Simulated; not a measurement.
# One shape, several levels: RbLi (SMILES [Li][Rb])

We compute a comparison of 6 runs (B2PLYP/STO-3G, BLYP/STO-3G, UPBE0/STO-3G, wB97M-V/STO-3G, CCSDT(Q)/STO-3G, FCI/STO-3G) of RbLi. 

The calculation is run with an electronic-structure code.

1 further run of the same task is left out (set aside as unsound or not needed).

## Step 1: The system as given

RbLi has 2 atoms, charge 0, and is taken as a singlet. SMILES: `[Li][Rb]`. The Rb2–Li1 distance was set to 4.726 Å, away from the relaxed value.

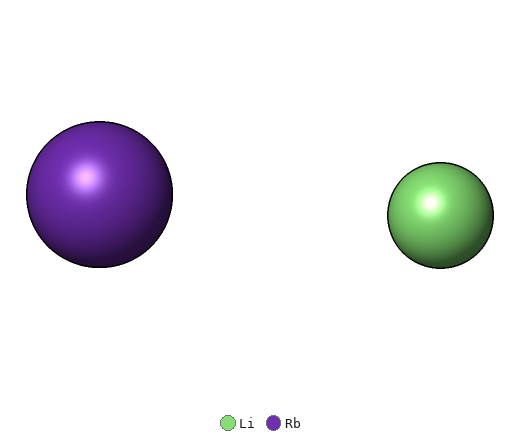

The structure, seen from a chosen angle (lithium green, rubidium purple).

## Step 2: A single-point energy at B2PLYP/STO-3G (run 1)

Contents of run.yaml:

```yaml
crystal:
  periodic: [false, false, false]
  atoms:
    - symbol: Li
      position_ang: [0.000000, 0.000000, -1.575230]
    - symbol: Rb
      position_ang: [0.000000, 0.000000, 3.150370]
basis:
  gaussian: {orbitals: STO-3G}
hamiltonian: {xc: {name: B2PLYP}}
correlation: {frozen_orbitals: {Li: 0, Rb: 14}}
accuracy: high
```

Command:

```
$ dft run run.yaml --threads 1 --pin off --max-ram 2610MiB --events-out events.jsonl --progress --plain --runs-dir runs
```

Standard output:

```text
Warning: RAYON_NUM_THREADS=1 ignored (pool sized by the plan → 1); use --threads N
Functional definition: B2PLYP
  name "B2PLYP"
  parameter a = 0.53
  parameter c = 0.27
  exchange = (1 - a)*b88_x + a*exact_x
  correlation = (1 - c)*lyp_c + c*(mp2_os + mp2_ss)
356 factors; integrals over basis functions are off by at most 6.4e-9 eV
mean field evaluation 1: about -79350.6678 eV, gradient 8.0e0 eV
mean field evaluation 2: about -79350.6778 eV, gradient 8.0e0 eV
mean field evaluation 4: about -79351.3301 eV, gradient 4.4e-1 eV
mean field evaluation 8: about -79351.3446 eV, gradient 8.7e-2 eV
mean field evaluation 16: about -79351.3447 eV, gradient 5.7e-6 eV
mean field -79351.34472154 eV, -2916.1081322435 hartree, gradient 6.7e-8 eV, S^2 0.000000; 0 other end points of the search recorded, 0 dependent functions left out; unrestricted orbitals would lower it
14 core orbitals not correlated: weight in the atoms' cores, before any rotation towards them, 1.000 or more for the frozen orbitals, at most 0.000 for the correlated occupied ones
reference -79351.34474133 eV, -2916.1081329706 hartree; 6, 6 occupied and 7, 7 virtual orbitals, 356 factors
second order -1.26759879 eV of doubles, -0.00000000 eV of singles
Total energy: -79351.68699300 eV, -2916.1207104876 hartree
```

Run time: 2.9 s. Hardware: 1 thread of Arm Neoverse V2, shared host; peak memory 0.12 GiB.

## Step 3: The energy at BLYP/STO-3G (run 2)

Contents of in.yaml:

```yaml
basis:
  gaussian:
    orbitals: STO-3G
crystal:
  periodic: [false, false, false]
  atoms:
    - {symbol: Li, position_ang: [0.000000, 0.000000, -1.575230]}
    - {symbol: Rb, position_ang: [0.000000, 0.000000, 3.150370]}
hamiltonian:
  xc: {name: BLYP}
accuracy: high
```

Command:

```
$ dft run in.yaml --threads 1 --pin off --max-ram 2610MiB --events-out events.jsonl --progress --plain --runs-dir runs
```

Standard output:

```text
Warning: RAYON_NUM_THREADS=1 ignored (pool sized by the plan → 1); use --threads N
Functional definition: BLYP
  name "BLYP"
  parameter beta = 0.0042
  parameter a = 0.04918
  parameter b = 0.132
  parameter c = 0.2533
  parameter d = 0.349
  exchange = b88_x(beta = beta)
  correlation = lyp_c(a = a, b = b, c = c, d = d)
356 factors; integrals over basis functions are off by at most 6.4e-9 eV
mean field evaluation 1: about -79357.0040 eV, gradient 8.8e0 eV
mean field evaluation 2: about -79346.9176 eV, gradient 2.1e1 eV
mean field evaluation 4: about -79358.0933 eV, gradient 2.3e0 eV
mean field evaluation 8: about -79358.1806 eV, gradient 2.3e-1 eV
mean field evaluation 16: about -79358.1815 eV, gradient 5.8e-6 eV
mean field -79358.18146123 eV, -2916.3593777929 hartree, gradient 1.2e-8 eV, S^2 0.000000; 0 other end points of the search recorded, 0 dependent functions left out
reference -79358.18150306 eV, -2916.3593793302 hartree; 20, 20 occupied and 7, 7 virtual orbitals, 356 factors
Total energy: -79358.18150306 eV, -2916.3593793302 hartree
```

Run time: 1.6 s. Hardware: 1 thread of Arm Neoverse V2, shared host; peak memory 0.12 GiB.

Runs 3 to 5 aren't shown in full; the table further down has their settings and results.

## Step 4: A single-point energy at FCI/STO-3G (run 6)

Contents of run.yaml:

```yaml
crystal:
  periodic: [false, false, false]
  atoms:
    - {symbol: Li, position_ang: [0.000000, 0.000000, -1.575230]}
    - {symbol: Rb, position_ang: [0.000000, 0.000000, 3.150370]}
basis:
  gaussian:
    orbitals: STO-3G
accuracy: high
correlation:
  method: fci
  frozen_orbitals: {Li: 0, Rb: 14}
```

Command:

```
$ dft run run.yaml --threads 1 --pin off --max-ram 2610MiB --events-out events.jsonl --progress --plain --runs-dir runs
```

Standard output:

```text
Warning: RAYON_NUM_THREADS=1 ignored (pool sized by the plan → 1); use --threads N
Functional definition: HF
  name "HF"
  exchange = exact_x
  correlation = 0
356 factors; integrals over basis functions are off by at most 6.4e-9 eV
mean field evaluation 1: about -79320.3635 eV, gradient 7.9e0 eV
mean field evaluation 2: about -79320.3814 eV, gradient 7.9e0 eV
mean field evaluation 4: about -79320.8047 eV, gradient 5.9e-1 eV
mean field evaluation 8: about -79320.8123 eV, gradient 7.8e-2 eV
mean field evaluation 16: about -79320.8124 eV, gradient 1.7e-8 eV
mean field -79320.81241888 eV, -2914.9860908162 hartree, gradient 1.7e-8 eV, S^2 0.000000; 0 other end points of the search recorded, 0 dependent functions left out; unrestricted orbitals would lower it
14 core orbitals not correlated: weight in the atoms' cores, before any rotation towards them, 1.000 or more for the frozen orbitals, at most 0.000 for the correlated occupied ones
reference -79320.81241888 eV, -2914.9860908162 hartree; 6, 6 occupied and 7, 7 virtual orbitals, 356 factors
state -79322.28955844 eV, -2915.0403746939 hartree
Total energy: -79322.28955844 eV, -2915.0403746939 hartree
```

Wall time 4.2 s (1 thread of Arm Neoverse V2, shared host); peak memory 0.13 GiB.

## Step 5: All runs side by side

| run | level | frozen core orbitals | energy (Eh) | wall time |
| --- | --- | --- | --- | --- |
| 1 | B2PLYP/STO-3G | 14 | -2916.120710 | 2.9 s |
| 2 | BLYP/STO-3G | – | -2916.359379 | 1.6 s |
| 3 | UPBE0/STO-3G | – | -2916.203395 | 11 s |
| 4 | wB97M-V/STO-3G | – | -2916.556375 | 41 s |
| 5 | CCSDT(Q)/STO-3G | 14 | -2915.040377 | 0.64 s |
| 6 | FCI/STO-3G | 14 | -2915.040375 | 4.2 s |

## Step 6: Outcome

| quantity | value |
| --- | --- |
| run 6: total energy | -2915.04037 Eh |
| run 6: correlation energy (14 core orbitals frozen) | -54.3 mEh |

In words: Against full CI in this basis: CCSDT(Q) -0.0 mEh. Totals of different functionals can't be ranked against each other. In runs 1, 5 the log says that unrestricted orbitals would lower the reference, so the values rest on an unstable closed-shell determinant (other closed-shell runs at this shape may share the fault). In runs 1, 2, 3, 4, 5, 6 the basis is minimal, so the values are rough. In runs 1, 2, 3, 4, 5, 6 relativity is left out where basis or elements ask for it. Spin contamination of the reference: run 3 ⟨S²⟩ = 0.10. All runs together took 61 s, the longest 41 s.
